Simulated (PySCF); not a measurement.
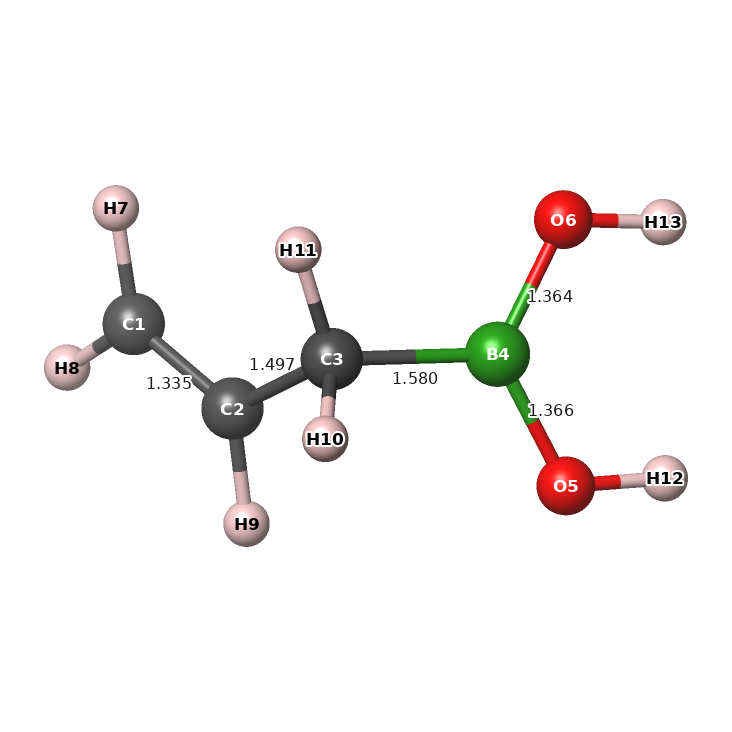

The numbers beside the sticks are distances in Å. Sticks don't show bond order. Computed geometry: PBE0-D3(BJ)/def2-SVP optimisation. No frequency run is at hand to confirm it as a minimum.

Question: Which of the marked bonds are single, double, triple or aromatic?

Answer: C1–C2 double; C2–C3 single; C3–B4 single; B4–O5 single; B4–O6 single.

Question: Give the structure as SMILES.

Answer: C=CCB(O)O

Time and hardware: the PBE0-D3(BJ)/def2-SVP geometry optimisation behind this (13 atoms in its input) took 30 s of wall time on one thread of Arm Neoverse V2, with a peak memory of 0.51 GiB. The host was shared with other jobs.
